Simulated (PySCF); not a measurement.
## Run report: HfCl3 (charge +1), single-point calculation

The run: single-point calculation of HfCl3, charge +1, multiplicity 2. Method and program: RHF/crenbl (PySCF 2.14.0).

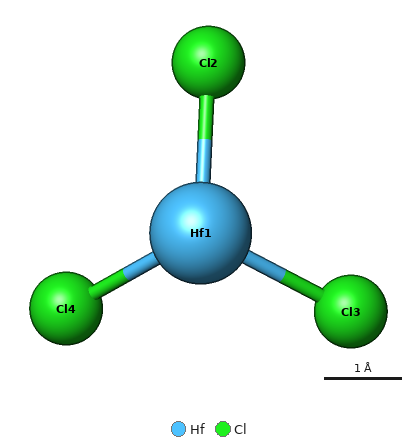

The structure (ball-and-stick view, seen on its broad side; atoms are numbered from 1 in the order of the input). Sticks mark near contacts.

Input
```python
from pyscf import gto, scf

mol = gto.M(
    atom='Hf 0 0 -0.3053; Cl 2.1732 0 0.5414; Cl -1.0866 1.8821 0.5414; Cl -1.0866 -1.8821 0.5414',
    basis='crenbl',
    ecp={'Hf': 'crenbl', 'Cl': 'crenbl'},
    charge=1,
    spin=1,
    symmetry=True,
    verbose=3,
)
mf = scf.RHF(mol)
mf.level_shift = 0.3
mf.kernel()
mf.dip_moment()
print('orbital energies (hartree):', mf.mo_energy[..., max(0, mol.nelec[1]-3):mol.nelec[0]+3].round(4))
```

Launched with:
```bash
OMP_NUM_THREADS=1 python input.py
```

Log
```
RuntimeError: Electron number 32 and spin 1 are not consistent
Note mol.spin = 2S = Nalpha - Nbeta, not 2S+1
```

What the run reported

| quantity | value |
| --- | --- |
| outcome | refused by the program |
| hardware | 1 CPU thread, shared host |

Diagnosis

Some settings of this run were drawn to be unusual or wrong. The program refused the input: “Electron number 32 and spin 1 are not consistent”

Run time: the PySCF run behind this (4 atoms in its input) lasted 0.87 s of wall time on one thread of Arm Neoverse N1. The machine was shared with other jobs, which can slow a run.
